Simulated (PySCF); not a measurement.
**Geometry relaxation of PH3**

The run: geometry relaxation of PH3. Method and program: RKS PBE0-D4/def2-TZVP, density fitting (PySCF 2.14.0).

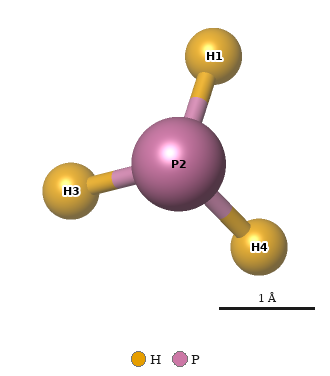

Figure 1. The input geometry (ball-and-stick view, seen at a tilt; atoms are numbered from 1 in the order of the input).

**The input**
```python
import json, numpy as np
from pyscf import gto, scf, dft, mp, cc
EV, BOHR = 27.211386245988, 0.529177210903
mol = gto.M(atom="""
H 1.199336 2.260237 0.947550
P -0.117182 2.368486 0.428786
H -0.440192 3.480696 1.250193
H 0.288946 3.181976 -0.660747
""", basis="def2-tzvp", charge=0, spin=0, max_memory=8670, verbose=0)
def mean_field(mol, dm=None):
    mf = dft.RKS(mol, xc="pbe0").density_fit()
    mf.conv_tol = 1e-9; mf.grids.level = 4
    mf.kernel(dm0=dm)
    if not mf.converged: mf = mf.newton().run(mf.mo_coeff, mf.mo_occ)
    assert mf.converged
    return mf
def d4(mol):
    from pyscf.dispersion.dftd4 import DFTD4Dispersion
    real = gto.M(atom=[(mol.atom_pure_symbol(i), mol.atom_coord(i)) for i in range(4)], unit='B', charge=mol.charge, spin=None, basis='def2-svp', verbose=0)
    r = DFTD4Dispersion(real, xc="pbe0", atm=True).get_dispersion(grad=True); return r["energy"], r["gradient"]
def energy_and_gradient(mol, dm=None):
    mf = mean_field(mol, dm); e, g = d4(mol)
    return mf, (mf.e_tot + e) * EV, (mf.nuc_grad_method().kernel()[:4] + g) * EV / BOHR
out = {}
# rational-function steps on a BFGS-updated Hessian; the first Hessian (eV/A^2) comes from GFN2-xTB
H = np.load("h0.npy"); x = mol.atom_coords(unit="A").ravel(); dm = old = None; trust = 0.2; steps = []
for it in range(90):
    mol.set_geom_(x.reshape(-1, 3), unit="A"); mf, e, g = energy_and_gradient(mol, dm); g = g.ravel(); dm = mf.make_rdm1()
    print(f"relax step {it + 1}: E = {e:.6f} eV, largest force component {abs(g).max():.4f} eV/A", flush=True); steps.append([e, x.reshape(-1, 3).tolist(), (-g).reshape(-1, 3).tolist()])
    if abs(g).max() < 0.008: out['converged'] = True; break
    if old is not None:
        s, z = x - old[0], g - old[1]
        if s @ z > 1e-8: H = H + np.outer(z, z) / (s @ z) - np.outer(H @ s, H @ s) / (s @ H @ s)
        trust = max(0.03, trust / 2) if e > old[2] + 1e-4 else min(0.35, trust * 1.3)
    w, V = np.linalg.eigh(H); w = np.maximum(abs(w), 0.08); f = V.T @ g; M = np.diag(np.append(w, 0.0)); M[-1, :-1] = M[:-1, -1] = f
    dx = V @ (-f / (w - np.linalg.eigvalsh(M)[0])); big = np.linalg.norm(dx.reshape(-1, 3), axis=1).max(); dx *= min(1, trust / big)
    old = (x, g, e); x = x + dx
out.update(energy=e, forces=steps[-1][2], positions=steps[-1][1], steps=steps)
out['s2'] = mf.spin_square()[0]; out['nelec'] = mol.nelec
print(f"Total energy {out['energy']:.6f} eV, <S^2> {out['s2']:.4f}")
json.dump(out, open("out.json", "w"), default=float)
```

Hardware: 4 threads of Arm Neoverse V1, 23 GiB of memory available, shared host.

Run as:
```bash
OMP_NUM_THREADS=4 python run.py
```

**Log**
```
relax step 1: E = -9333.966466 eV, largest force component 0.0435 eV/A
relax step 2: E = -9333.966643 eV, largest force component 0.0092 eV/A
relax step 3: E = -9333.966653 eV, largest force component 0.0019 eV/A
```

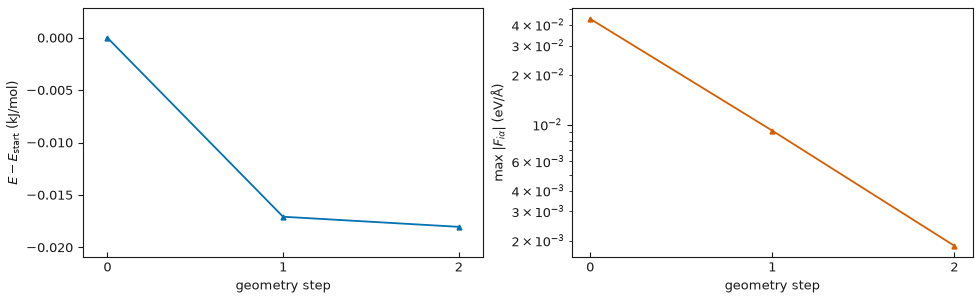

Figure 2. Progress of the relaxation, step by step (the first geometry is step 0 here and step 1 in the log). After 2 geometry steps the energy has fallen by 0.02 kJ/mol. The largest force component goes from 0.043 to 0.0019 eV/Å. No atom moves by more than 0.005 Å after the best rigid fit.

```
Total energy -9333.966653 eV, <S^2> 0.0000
```

**Trajectory as extended XYZ (Å, eV, eV/Å), 3 frames, from step=1 to step=3**
```
4
Properties=species:S:1:pos:R:3:forces:R:3 step=1 energy=-9333.96647
H     1.1993    2.2602    0.9476    0.0107   0.0177   0.0025
P    -0.1172    2.3685    0.4288   -0.0414  -0.0435   0.0030
H    -0.4402    3.4807    1.2502    0.0191   0.0058  -0.0102
H     0.2889    3.1820   -0.6607    0.0117   0.0200   0.0047
4
Properties=species:S:1:pos:R:3:forces:R:3 step=2 energy=-9333.96664
H     1.1987    2.2619    0.9474   -0.0019   0.0049  -0.0017
P    -0.1190    2.3660    0.4287   -0.0036  -0.0092  -0.0033
H    -0.4380    3.4804    1.2484    0.0037   0.0033  -0.0003
H     0.2892    3.1829   -0.6587    0.0018   0.0010   0.0052
4
Properties=species:S:1:pos:R:3:forces:R:3 step=3 energy=-9333.96665
H     1.1982    2.2626    0.9470    0.0016  -0.0003   0.0007
P    -0.1195    2.3653    0.4286   -0.0019  -0.0002   0.0009
H    -0.4373    3.4805    1.2480   -0.0001  -0.0004  -0.0001
H     0.2894    3.1828   -0.6578    0.0004   0.0009  -0.0015
```

**Results in brief**

```tsv
quantity	value
outcome	converged
total energy	−9333.9667 eV
largest force (length of the vector) at the end	0.002 eV/Å
wall time	2.9 s (CPU time 7.4 s)
peak memory	0.56 GiB
```
